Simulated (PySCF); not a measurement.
C3H6N2O2Si (SMILES C[SiH2]Oc1ncon1)

```xyz
14

C     2.8173   -0.0981    0.4132
Si    1.1189    0.6629    0.0894
O     0.1286   -0.6111    0.4904
C    -1.1648   -0.5823    0.4641
N    -1.8849    0.5215    0.0775
C    -3.1036    0.1153    0.2024
O    -3.1985   -1.1347    0.6310
N    -1.9258   -1.5913    0.8018
H     2.9836   -0.9813   -0.1977
H     2.9334   -0.3938    1.4524
H     3.6001    0.6166    0.1828
H     0.8056    1.7926    0.9629
H     0.8855    1.0107   -1.3115
H    -3.9962    0.6724   -0.0010
```

Geometry: GFN2-xTB.

Theory: PBE0/pcSseg-1, SCF density, gas phase, non-relativistic in PySCF.

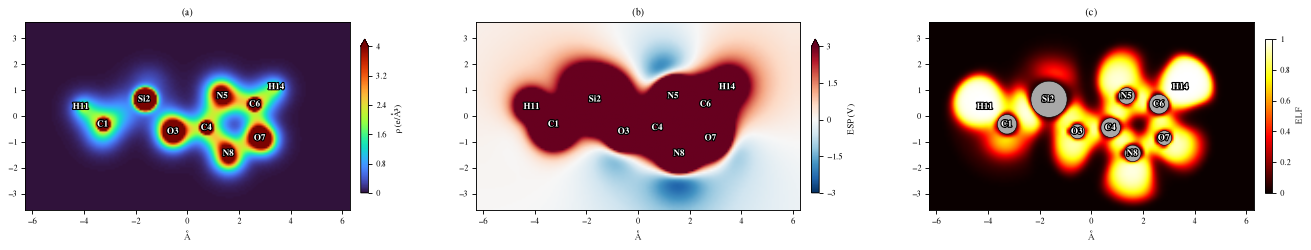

Figure 1. (a) total electron density; (b) electrostatic potential; (c) electron localisation function on the plane of atoms C6, O7 and N8. Grey discs cover the atomic cores in the ELF map.

Interpret the plot.

Answer.
- The plane passes through C, Si, O, N and H nuclei.
- C–N (1.29 Å): the density is about 2.7 e/Å³ at the midpoint; the ELF peaks at about 0.90 between the atoms (a covalent bond).
- C–O (1.29 Å): ρ at the midpoint is about 2.7 e/Å³; the ELF peaks at about 0.90 between the atoms, as expected for a short, strongly polar bond.
- N–O (1.36 Å): ρ at the midpoint is about 2.4 e/Å³; the ELF peaks at about 0.85 between the atoms (a covalent bond).
- Si–O (1.66 Å): ρ at the midpoint is about 1.1 e/Å³; the ELF peaks at about 0.90 between the atoms, as expected for a shared but strongly polarised pair.
- C–Si (1.89 Å): the density is about 0.95 e/Å³ at the midpoint; the ELF peaks at about 0.95 between the atoms (localised, covalent bonding).
- The ELF also peaks beside N8, O3, O7 and N5, away from the bonds: lone-pair regions.
- In this plane, outside the dense part of the molecule, the potential is most negative (−2.4 V) near N8.

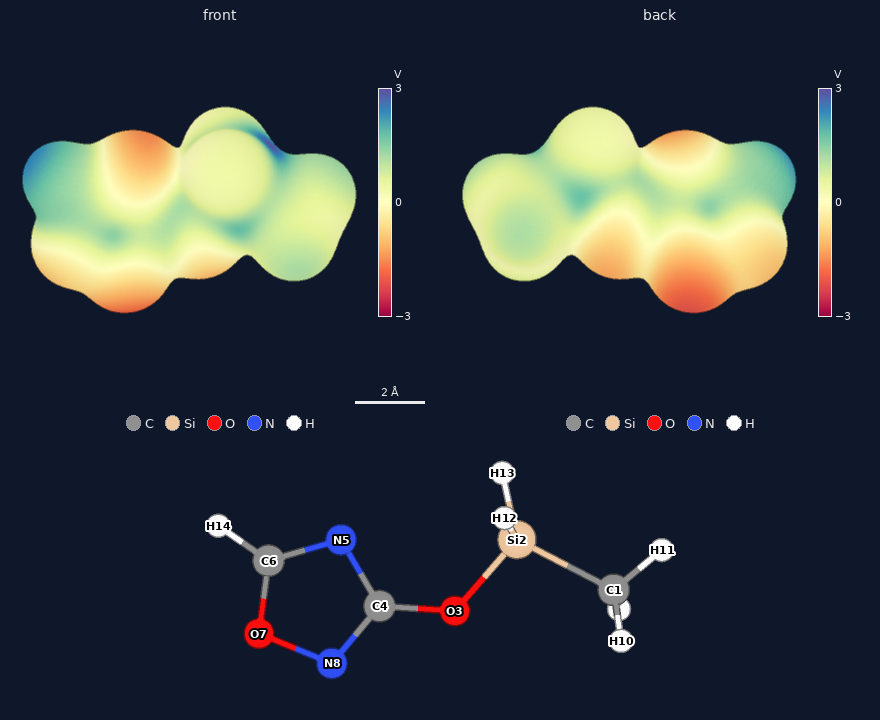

Figure 2. The electrostatic potential painted on the density surface at 0.004 e/bohr³, seen from the front and from behind; red is negative and blue positive. The bare structure is drawn below in the same view.

Describe the electrostatic potential map.

Answer. The most negative region (about −2.0 V) lies over N8, the most positive (about +2.6 V) over Si2. N8 is a likely acceptor of a hydrogen bond.

Timing: the PBE0/pcSseg-1 NMR shielding run behind this (14 atoms in its input) took 51 s on one thread of Arm Neoverse N1, with a peak memory of 0.77 GiB. The host was shared with other jobs.
